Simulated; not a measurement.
Molecular dynamics of AlH₃O (part 1 of 3)

The run: molecular dynamics of AlH₃O. Method and program: RKS PBE-D4/def2-SVPD.

It belongs to a series of runs on one base structure; here: dynamics from the highest image of the converged band. Figures and captions count atoms from 1; the log counts them from 0 in places.

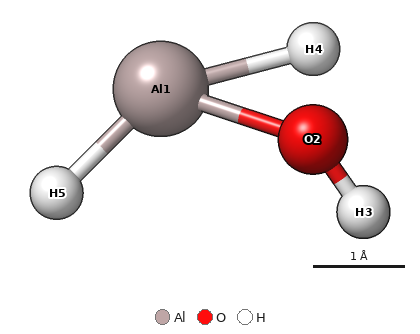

The starting structure (ball-and-stick view, seen at a tilt; atoms are numbered from 1 in the order of the input). Sticks mark near contacts. Bond lengths as drawn: Al–H 1.63 to 1.75 Å, Al–O 1.93 Å and H–O 0.98 Å.

## Input file
```yaml
crystal:
  periodic: [false, false, false]
  atoms:
    - { symbol: Al, position_ang: [0.205344, 0.10128, -0.480321] }
    - { symbol: O, position_ang: [0.857858, 0.168442, 1.333141] }
    - { symbol: H, position_ang: [0.691978, -0.382379, 2.130985] }
    - { symbol: H, position_ang: [1.695653, -0.183969, 0.381778] }
    - { symbol: H, position_ang: [-1.424734, 0.015226, -0.548184] }
basis:
  gaussian: { orbitals: def2-SVPD }
hamiltonian:
  xc: pbe
  dispersion: d4
md:
  timestep: 0.5
  n_steps: 200
  ensemble: nve
  temperature: 300.0
  initial_velocities: maxwell_boltzmann
  seed: 2206
```

Hardware: 2 threads of Arm Neoverse V1, 24 GiB of memory available, shared host.

Launch command:
```bash
dft run input.yaml --threads 2 --pin off --max-ram 3072MiB --backend cpu --events-out ev --progress --plain --runs-dir out
```

## Output
```
Engine: dft, aarch64-unknown-linux-gnu
Functional definition: PBE
  parameter kappa = 0.804
  parameter beta = 0.06672455060314922
  exchange = pbe_x(kappa = kappa, mu = beta*pi^2/3)
  correlation = pbe_c(beta = beta)
606 factors; their error is unknown
mean field evaluation 1: about -8672.8513 eV, gradient 6.4e1 eV
mean field evaluation 2: about -8551.8547 eV, gradient 1.9e2 eV
mean field evaluation 4: about -8680.3745 eV, gradient 1.6e1 eV
mean field evaluation 8: about -8681.4082 eV, gradient 1.6e-1 eV
mean field evaluation 16: about -8681.3718 eV, gradient 8.4e-5 eV
mean field -8681.37181822 eV, -319.0345298743 hartree, gradient 3.2e-5 eV, S^2 0.000000; 0 other end points of the search recorded, 0 dependent functions left out
the calculation of the forces begins
reference -8681.37186071 eV, -319.0345314358 hartree; 12, 12 occupied and 59, 59 virtual orbitals, 606 factors
md step     0: t =     0.00 fs  T =   300.0 K  F+E_penalty+E_count = -8681.41731495 eV  E_kin = 0.116334 eV  conserved = -8681.30098095 eV  (27 SCF iters)
these checks for a lower state are left out or cut short: starts, cluster_reference, orbital_swaps, neighbouring_geometries, increment
606 factors; their error is unknown
mean field -8681.37154649 eV, -319.0345198886 hartree, gradient 2.1e-5 eV, S^2 0.000000; 0 other end points of the search recorded, 0 dependent functions left out
the calculation of the forces begins
reference -8681.37158901 eV, -319.0345214510 hartree; 12, 12 occupied and 59, 59 virtual orbitals, 606 factors
md step     1: t =     0.50 fs  T =   299.5 K  F+E_penalty+E_count = -8681.41711144 eV  E_kin = 0.116131 eV  conserved = -8681.30098081 eV  (30 SCF iters)
[... from here on the SCF iterations and repeated set-up lines of each step are left out, up to the last step ...]
md step     2: t =     1.00 fs  T =   298.2 K  F+E_penalty+E_count = -8681.41661870 eV  E_kin = 0.115642 eV  conserved = -8681.30097636 eV  (30 SCF iters)
md step     3: t =     1.50 fs  T =   296.4 K  F+E_penalty+E_count = -8681.41591794 eV  E_kin = 0.114950 eV  conserved = -8681.30096782 eV  (30 SCF iters)
md step     4: t =     2.00 fs  T =   294.5 K  F+E_penalty+E_count = -8681.41515598 eV  E_kin = 0.114200 eV  conserved = -8681.30095574 eV  (30 SCF iters)
md step     5: t =     2.50 fs  T =   292.9 K  F+E_penalty+E_count = -8681.41453746 eV  E_kin = 0.113597 eV  conserved = -8681.30094057 eV  (30 SCF iters)
md step     6: t =     3.00 fs  T =   292.4 K  F+E_penalty+E_count = -8681.41431633 eV  E_kin = 0.113394 eV  conserved = -8681.30092278 eV  (30 SCF iters)
md step     7: t =     3.50 fs  T =   293.7 K  F+E_penalty+E_count = -8681.41478882 eV  E_kin = 0.113886 eV  conserved = -8681.30090272 eV  (30 SCF iters)
md step     8: t =     4.00 fs  T =   297.6 K  F+E_penalty+E_count = -8681.41628974 eV  E_kin = 0.115409 eV  conserved = -8681.30088028 eV  (30 SCF iters)
md step     9: t =     4.50 fs  T =   305.2 K  F+E_penalty+E_count = -8681.41919379 eV  E_kin = 0.118339 eV  conserved = -8681.30085522 eV  (30 SCF iters)
md step    10: t =     5.00 fs  T =   317.4 K  F+E_penalty+E_count = -8681.42392026 eV  E_kin = 0.123093 eV  conserved = -8681.30082717 eV  (30 SCF iters)
md step    11: t =     5.50 fs  T =   335.6 K  F+E_penalty+E_count = -8681.43093982 eV  E_kin = 0.130144 eV  conserved = -8681.30079580 eV  (29 SCF iters)
md step    12: t =     6.00 fs  T =   361.1 K  F+E_penalty+E_count = -8681.44078092 eV  E_kin = 0.140020 eV  conserved = -8681.30076094 eV  (29 SCF iters)
md step    13: t =     6.50 fs  T =   395.4 K  F+E_penalty+E_count = -8681.45403438 eV  E_kin = 0.153312 eV  conserved = -8681.30072275 eV  (30 SCF iters)
md step    14: t =     7.00 fs  T =   440.1 K  F+E_penalty+E_count = -8681.47135436 eV  E_kin = 0.170673 eV  conserved = -8681.30068123 eV  (30 SCF iters)
md step    15: t =     7.50 fs  T =   497.2 K  F+E_penalty+E_count = -8681.49345815 eV  E_kin = 0.192821 eV  conserved = -8681.30063686 eV  (30 SCF iters)
md step    16: t =     8.00 fs  T =   568.7 K  F+E_penalty+E_count = -8681.52112306 eV  E_kin = 0.220533 eV  conserved = -8681.30059021 eV  (30 SCF iters, 3 dispersion substeps)
md step    17: t =     8.50 fs  T =   656.7 K  F+E_penalty+E_count = -8681.55518179 eV  E_kin = 0.254640 eV  conserved = -8681.30054198 eV  (30 SCF iters, 3 dispersion substeps)
md step    18: t =     9.00 fs  T =   763.4 K  F+E_penalty+E_count = -8681.59651495 eV  E_kin = 0.296022 eV  conserved = -8681.30049342 eV  (28 SCF iters, 3 dispersion substeps)
md step    19: t =     9.50 fs  T =   891.2 K  F+E_penalty+E_count = -8681.64603644 eV  E_kin = 0.345590 eV  conserved = -8681.30044617 eV  (30 SCF iters, 3 dispersion substeps)
md step    20: t =    10.00 fs  T =  1042.5 K  F+E_penalty+E_count = -8681.70466844 eV  E_kin = 0.404265 eV  conserved = -8681.30040342 eV  (30 SCF iters, 3 dispersion substeps)
md step    21: t =    10.50 fs  T =  1219.6 K  F+E_penalty+E_count = -8681.77329777 eV  E_kin = 0.472928 eV  conserved = -8681.30036977 eV  (29 SCF iters, 3 dispersion substeps)
md step    22: t =    11.00 fs  T =  1424.4 K  F+E_penalty+E_count = -8681.85271067 eV  E_kin = 0.552359 eV  conserved = -8681.30035130 eV  (29 SCF iters, 3 dispersion substeps)
md step    23: t =    11.50 fs  T =  1658.5 K  F+E_penalty+E_count = -8681.94350448 eV  E_kin = 0.643149 eV  conserved = -8681.30035584 eV  (29 SCF iters, 3 dispersion substeps)
md step    24: t =    12.00 fs  T =  1922.7 K  F+E_penalty+E_count = -8682.04597657 eV  E_kin = 0.745584 eV  conserved = -8681.30039231 eV  (29 SCF iters, 3 dispersion substeps)
md step    25: t =    12.50 fs  T =  2216.5 K  F+E_penalty+E_count = -8682.15999586 eV  E_kin = 0.859526 eV  conserved = -8681.30047010 eV  (29 SCF iters, 3 dispersion substeps)
md step    26: t =    13.00 fs  T =  2538.2 K  F+E_penalty+E_count = -8682.28487023 eV  E_kin = 0.984273 eV  conserved = -8681.30059699 eV  (29 SCF iters, 3 dispersion substeps)
md step    27: t =    13.50 fs  T =  2884.3 K  F+E_penalty+E_count = -8682.41923563 eV  E_kin = 1.118458 eV  conserved = -8681.30077721 eV  (28 SCF iters, 3 dispersion substeps)
md step    28: t =    14.00 fs  T =  3249.2 K  F+E_penalty+E_count = -8682.56099463 eV  E_kin = 1.259985 eV  conserved = -8681.30100943 eV  (28 SCF iters, 3 dispersion substeps)
md step    29: t =    14.50 fs  T =  3625.9 K  F+E_penalty+E_count = -8682.70733405 eV  E_kin = 1.406050 eV  conserved = -8681.30128413 eV  (28 SCF iters, 3 dispersion substeps)
md step    30: t =    15.00 fs  T =  4005.5 K  F+E_penalty+E_count = -8682.85484868 eV  E_kin = 1.553263 eV  conserved = -8681.30158540 eV  (28 SCF iters, 3 dispersion substeps)
md step    31: t =    15.50 fs  T =  4378.4 K  F+E_penalty+E_count = -8682.99975595 eV  E_kin = 1.697862 eV  conserved = -8681.30189379 eV  (28 SCF iters, 3 dispersion substeps)
md step    32: t =    16.00 fs  T =  4734.6 K  F+E_penalty+E_count = -8683.13816404 eV  E_kin = 1.835975 eV  conserved = -8681.30218917 eV  (28 SCF iters, 3 dispersion substeps)
md step    33: t =    16.50 fs  T =  5064.5 K  F+E_penalty+E_count = -8683.26635107 eV  E_kin = 1.963897 eV  conserved = -8681.30245437 eV  (28 SCF iters, 3 dispersion substeps)
md step    34: t =    17.00 fs  T =  5359.6 K  F+E_penalty+E_count = -8683.38101655 eV  E_kin = 2.078342 eV  conserved = -8681.30267412 eV  (27 SCF iters, 3 dispersion substeps)
md step    35: t =    17.50 fs  T =  5613.1 K  F+E_penalty+E_count = -8683.47948756 eV  E_kin = 2.176647 eV  conserved = -8681.30284096 eV  (27 SCF iters, 3 dispersion substeps)
md step    36: t =    18.00 fs  T =  5820.0 K  F+E_penalty+E_count = -8683.55983828 eV  E_kin = 2.256887 eV  conserved = -8681.30295136 eV  (28 SCF iters, 3 dispersion substeps)
md step    37: t =    18.50 fs  T =  5977.4 K  F+E_penalty+E_count = -8683.62094042 eV  E_kin = 2.317934 eV  conserved = -8681.30300683 eV  (29 SCF iters, 3 dispersion substeps)
md step    38: t =    19.00 fs  T =  6084.5 K  F+E_penalty+E_count = -8683.66244182 eV  E_kin = 2.359429 eV  conserved = -8681.30301258 eV  (26 SCF iters, 3 dispersion substeps)
md step    39: t =    19.50 fs  T =  6141.9 K  F+E_penalty+E_count = -8683.68467456 eV  E_kin = 2.381697 eV  conserved = -8681.30297788 eV  (29 SCF iters, 3 dispersion substeps)
md step    40: t =    20.00 fs  T =  6151.9 K  F+E_penalty+E_count = -8683.68849206 eV  E_kin = 2.385581 eV  conserved = -8681.30291093 eV  (29 SCF iters, 3 dispersion substeps)
md step    41: t =    20.50 fs  T =  6117.5 K  F+E_penalty+E_count = -8683.67508137 eV  E_kin = 2.372261 eV  conserved = -8681.30281987 eV  (28 SCF iters, 3 dispersion substeps)
md step    42: t =    21.00 fs  T =  6042.4 K  F+E_penalty+E_count = -8683.64581485 eV  E_kin = 2.343104 eV  conserved = -8681.30271073 eV  (28 SCF iters, 3 dispersion substeps)
md step    43: t =    21.50 fs  T =  5930.2 K  F+E_penalty+E_count = -8683.60220021 eV  E_kin = 2.299612 eV  conserved = -8681.30258791 eV  (29 SCF iters, 3 dispersion substeps)
md step    44: t =    22.00 fs  T =  5785.4 K  F+E_penalty+E_count = -8683.54591903 eV  E_kin = 2.243463 eV  conserved = -8681.30245557 eV  (29 SCF iters, 3 dispersion substeps)
md step    45: t =    22.50 fs  T =  5612.9 K  F+E_penalty+E_count = -8683.47887340 eV  E_kin = 2.176553 eV  conserved = -8681.30232089 eV  (29 SCF iters, 3 dispersion substeps)
md step    46: t =    23.00 fs  T =  5417.8 K  F+E_penalty+E_count = -8683.40310713 eV  E_kin = 2.100916 eV  conserved = -8681.30219113 eV  (29 SCF iters, 3 dispersion substeps)
md step    47: t =    23.50 fs  T =  5205.4 K  F+E_penalty+E_count = -8683.32063230 eV  E_kin = 2.018561 eV  conserved = -8681.30207140 eV  (29 SCF iters, 3 dispersion substeps)
md step    48: t =    24.00 fs  T =  4980.5 K  F+E_penalty+E_count = -8683.23329580 eV  E_kin = 1.931331 eV  conserved = -8681.30196445 eV  (29 SCF iters, 3 dispersion substeps)
md step    49: t =    24.50 fs  T =  4747.2 K  F+E_penalty+E_count = -8683.14272857 eV  E_kin = 1.840858 eV  conserved = -8681.30187076 eV  (29 SCF iters, 3 dispersion substeps)
md step    50: t =    25.00 fs  T =  4509.1 K  F+E_penalty+E_count = -8683.05034638 eV  E_kin = 1.748556 eV  conserved = -8681.30178997 eV  (28 SCF iters, 3 dispersion substeps)
md step    51: t =    25.50 fs  T =  4269.6 K  F+E_penalty+E_count = -8682.95736937 eV  E_kin = 1.655648 eV  conserved = -8681.30172107 eV  (29 SCF iters, 3 dispersion substeps)
md step    52: t =    26.00 fs  T =  4031.1 K  F+E_penalty+E_count = -8682.86484949 eV  E_kin = 1.563188 eV  conserved = -8681.30166186 eV  (29 SCF iters, 3 dispersion substeps)
md step    53: t =    26.50 fs  T =  3796.2 K  F+E_penalty+E_count = -8682.77370992 eV  E_kin = 1.472101 eV  conserved = -8681.30160942 eV  (29 SCF iters, 3 dispersion substeps)
md step    54: t =    27.00 fs  T =  3567.1 K  F+E_penalty+E_count = -8682.68479338 eV  E_kin = 1.383233 eV  conserved = -8681.30156043 eV  (29 SCF iters, 3 dispersion substeps)
md step    55: t =    27.50 fs  T =  3345.7 K  F+E_penalty+E_count = -8682.59891158 eV  E_kin = 1.297400 eV  conserved = -8681.30151193 eV  (29 SCF iters, 3 dispersion substeps)
md step    56: t =    28.00 fs  T =  3134.3 K  F+E_penalty+E_count = -8682.51688890 eV  E_kin = 1.215428 eV  conserved = -8681.30146082 eV  (29 SCF iters, 3 dispersion substeps)
md step    57: t =    28.50 fs  T =  2935.2 K  F+E_penalty+E_count = -8682.43960041 eV  E_kin = 1.138196 eV  conserved = -8681.30140473 eV  (27 SCF iters, 3 dispersion substeps)
md step    58: t =    29.00 fs  T =  2750.7 K  F+E_penalty+E_count = -8682.36799701 eV  E_kin = 1.066655 eV  conserved = -8681.30134205 eV  (30 SCF iters, 3 dispersion substeps)
md step    59: t =    29.50 fs  T =  2583.5 K  F+E_penalty+E_count = -8682.30311422 eV  E_kin = 1.001843 eV  conserved = -8681.30127161 eV  (30 SCF iters, 3 dispersion substeps)
md step    60: t =    30.00 fs  T =  2436.6 K  F+E_penalty+E_count = -8682.24606829 eV  E_kin = 0.944876 eV  conserved = -8681.30119194 eV  (29 SCF iters, 3 dispersion substeps)
md step    61: t =    30.50 fs  T =  2313.1 K  F+E_penalty+E_count = -8682.19807423 eV  E_kin = 0.896974 eV  conserved = -8681.30109989 eV  (30 SCF iters, 3 dispersion substeps)
md step    62: t =    31.00 fs  T =  2216.7 K  F+E_penalty+E_count = -8682.16059051 eV  E_kin = 0.859600 eV  conserved = -8681.30099015 eV  (29 SCF iters, 3 dispersion substeps)
md step    63: t =    31.50 fs  T =  2152.7 K  F+E_penalty+E_count = -8682.13562507 eV  E_kin = 0.834758 eV  conserved = -8681.30086704 eV  (29 SCF iters, 3 dispersion substeps)
md step    64: t =    32.00 fs  T =  2127.4 K  F+E_penalty+E_count = -8682.12572772 eV  E_kin = 0.824968 eV  conserved = -8681.30075935 eV  (29 SCF iters, 3 dispersion substeps)
md step    65: t =    32.50 fs  T =  2146.8 K  F+E_penalty+E_count = -8682.13320752 eV  E_kin = 0.832502 eV  conserved = -8681.30070584 eV  (29 SCF iters, 5 dispersion substeps)
md step    66: t =    33.00 fs  T =  2213.8 K  F+E_penalty+E_count = -8682.15920156 eV  E_kin = 0.858459 eV  conserved = -8681.30074290 eV  (28 SCF iters, 5 dispersion substeps)
md step    67: t =    33.50 fs  T =  2326.8 K  F+E_penalty+E_count = -8682.20321282 eV  E_kin = 0.902303 eV  conserved = -8681.30091024 eV  (28 SCF iters, 5 dispersion substeps)
md step    68: t =    34.00 fs  T =  2479.8 K  F+E_penalty+E_count = -8682.26284626 eV  E_kin = 0.961612 eV  conserved = -8681.30123457 eV  (28 SCF iters, 5 dispersion substeps)
md step    69: t =    34.50 fs  T =  2661.0 K  F+E_penalty+E_count = -8682.33358080 eV  E_kin = 1.031865 eV  conserved = -8681.30171574 eV  (28 SCF iters, 5 dispersion substeps)
md step    70: t =    35.00 fs  T =  2853.5 K  F+E_penalty+E_count = -8682.40884841 eV  E_kin = 1.106545 eV  conserved = -8681.30230372 eV  (28 SCF iters, 5 dispersion substeps)
md step    71: t =    35.50 fs  T =  3037.6 K  F+E_penalty+E_count = -8682.48082121 eV  E_kin = 1.177937 eV  conserved = -8681.30288375 eV  (28 SCF iters, 5 dispersion substeps)
md step    72: t =    36.00 fs  T =  3194.7 K  F+E_penalty+E_count = -8682.54212240 eV  E_kin = 1.238836 eV  conserved = -8681.30328603 eV  (28 SCF iters, 5 dispersion substeps)
md step    73: t =    36.50 fs  T =  3313.6 K  F+E_penalty+E_count = -8682.58829026 eV  E_kin = 1.284964 eV  conserved = -8681.30332612 eV  (28 SCF iters, 5 dispersion substeps)
md step    74: t =    37.00 fs  T =  3397.3 K  F+E_penalty+E_count = -8682.62031378 eV  E_kin = 1.317414 eV  conserved = -8681.30289938 eV  (28 SCF iters, 5 dispersion substeps)
md step    75: t =    37.50 fs  T =  3465.4 K  F+E_penalty+E_count = -8682.64589562 eV  E_kin = 1.343807 eV  conserved = -8681.30208891 eV  (27 SCF iters, 5 dispersion substeps)
md step    76: t =    38.00 fs  T =  3550.2 K  F+E_penalty+E_count = -8682.67792381 eV  E_kin = 1.376710 eV  conserved = -8681.30121421 eV  (25 SCF iters, 5 dispersion substeps)
md step    77: t =    38.50 fs  T =  3684.8 K  F+E_penalty+E_count = -8682.72962570 eV  E_kin = 1.428902 eV  conserved = -8681.30072364 eV  (27 SCF iters, 5 dispersion substeps)
md step    78: t =    39.00 fs  T =  3886.6 K  F+E_penalty+E_count = -8682.80807611 eV  E_kin = 1.507134 eV  conserved = -8681.30094219 eV  (27 SCF iters, 5 dispersion substeps)
md step    79: t =    39.50 fs  T =  4146.1 K  F+E_penalty+E_count = -8682.90963567 eV  E_kin = 1.607787 eV  conserved = -8681.30184873 eV  (27 SCF iters, 5 dispersion substeps)
md step    80: t =    40.00 fs  T =  4428.5 K  F+E_penalty+E_count = -8683.02035537 eV  E_kin = 1.717269 eV  conserved = -8681.30308598 eV  (27 SCF iters, 5 dispersion substeps)
md step    81: t =    40.50 fs  T =  4685.6 K  F+E_penalty+E_count = -8683.12117004 eV  E_kin = 1.816981 eV  conserved = -8681.30418903 eV  (27 SCF iters, 5 dispersion substeps)
md step    82: t =    41.00 fs  T =  4873.5 K  F+E_penalty+E_count = -8683.19466858 eV  E_kin = 1.889834 eV  conserved = -8681.30483474 eV  (27 SCF iters, 5 dispersion substeps)
md step    83: t =    41.50 fs  T =  4964.0 K  F+E_penalty+E_count = -8683.22990433 eV  E_kin = 1.924958 eV  conserved = -8681.30494676 eV  (28 SCF iters, 5 dispersion substeps)
md step    84: t =    42.00 fs  T =  4948.9 K  F+E_penalty+E_count = -8683.22372915 eV  E_kin = 1.919100 eV  conserved = -8681.30462879 eV  (29 SCF iters, 5 dispersion substeps)
md step    85: t =    42.50 fs  T =  4836.1 K  F+E_penalty+E_count = -8683.17941678 eV  E_kin = 1.875357 eV  conserved = -8681.30406027 eV  (29 SCF iters, 5 dispersion substeps)
md step    86: t =    43.00 fs  T =  4643.6 K  F+E_penalty+E_count = -8683.10410921 eV  E_kin = 1.800704 eV  conserved = -8681.30340508 eV  (29 SCF iters, 5 dispersion substeps)
md step    87: t =    43.50 fs  T =  4393.5 K  F+E_penalty+E_count = -8683.00646760 eV  E_kin = 1.703696 eV  conserved = -8681.30277168 eV  (29 SCF iters, 5 dispersion substeps)
md step    88: t =    44.00 fs  T =  4108.0 K  F+E_penalty+E_count = -8682.89521624 eV  E_kin = 1.592998 eV  conserved = -8681.30221792 eV  (29 SCF iters, 5 dispersion substeps)
md step    89: t =    44.50 fs  T =  3807.8 K  F+E_penalty+E_count = -8682.77837373 eV  E_kin = 1.476604 eV  conserved = -8681.30176942 eV  (30 SCF iters, 5 dispersion substeps)
md step    90: t =    45.00 fs  T =  3510.4 K  F+E_penalty+E_count = -8682.66270278 eV  E_kin = 1.361277 eV  conserved = -8681.30142558 eV  (29 SCF iters, 5 dispersion substeps)
md step    91: t =    45.50 fs  T =  3228.7 K  F+E_penalty+E_count = -8682.55319341 eV  E_kin = 1.252023 eV  conserved = -8681.30116996 eV  (30 SCF iters, 5 dispersion substeps)
md step    92: t =    46.00 fs  T =  2970.9 K  F+E_penalty+E_count = -8682.45303094 eV  E_kin = 1.152051 eV  conserved = -8681.30098024 eV  (30 SCF iters, 5 dispersion substeps)
md step    93: t =    46.50 fs  T =  2743.1 K  F+E_penalty+E_count = -8682.36458098 eV  E_kin = 1.063734 eV  conserved = -8681.30084652 eV  (30 SCF iters, 5 dispersion substeps)
md step    94: t =    47.00 fs  T =  2550.7 K  F+E_penalty+E_count = -8682.28987643 eV  E_kin = 0.989113 eV  conserved = -8681.30076379 eV  (26 SCF iters, 5 dispersion substeps)
md step    95: t =    47.50 fs  T =  2397.3 K  F+E_penalty+E_count = -8682.23033955 eV  E_kin = 0.929613 eV  conserved = -8681.30072660 eV  (30 SCF iters, 5 dispersion substeps)
md step    96: t =    48.00 fs  T =  2284.6 K  F+E_penalty+E_count = -8682.18666061 eV  E_kin = 0.885930 eV  conserved = -8681.30073066 eV  (30 SCF iters, 5 dispersion substeps)
md step    97: t =    48.50 fs  T =  2212.7 K  F+E_penalty+E_count = -8682.15883192 eV  E_kin = 0.858058 eV  conserved = -8681.30077417 eV  (29 SCF iters, 3 dispersion substeps)
md step    98: t =    49.00 fs  T =  2180.0 K  F+E_penalty+E_count = -8682.14620354 eV  E_kin = 0.845347 eV  conserved = -8681.30085630 eV  (30 SCF iters, 3 dispersion substeps)
md step    99: t =    49.50 fs  T =  2183.1 K  F+E_penalty+E_count = -8682.14753889 eV  E_kin = 0.846563 eV  conserved = -8681.30097580 eV  (31 SCF iters, 3 dispersion substeps)
md step   100: t =    50.00 fs  T =  2217.6 K  F+E_penalty+E_count = -8682.16108026 eV  E_kin = 0.859952 eV  conserved = -8681.30112845 eV  (31 SCF iters, 3 dispersion substeps)
md step   101: t =    50.50 fs  T =  2277.9 K  F+E_penalty+E_count = -8682.18463954 eV  E_kin = 0.883334 eV  conserved = -8681.30130574 eV  (31 SCF iters, 3 dispersion substeps)
md step   102: t =    51.00 fs  T =  2357.7 K  F+E_penalty+E_count = -8682.21574937 eV  E_kin = 0.914260 eV  conserved = -8681.30148965 eV  (31 SCF iters, 3 dispersion substeps)
md step   103: t =    51.50 fs  T =  2450.6 K  F+E_penalty+E_count = -8682.25193069 eV  E_kin = 0.950281 eV  conserved = -8681.30164997 eV  (31 SCF iters, 3 dispersion substeps)
md step   104: t =    52.00 fs  T =  2551.4 K  F+E_penalty+E_count = -8682.29111281 eV  E_kin = 0.989367 eV  conserved = -8681.30174562 eV  (30 SCF iters, 3 dispersion substeps)
```

Cost: the PBE-D4/def2-SVPD dynamics run behind this (5 atoms in its input) took 2.4 min of wall time on 2 threads of Arm Neoverse V1. The machine was shared, so the time is rough. The program was a development build.
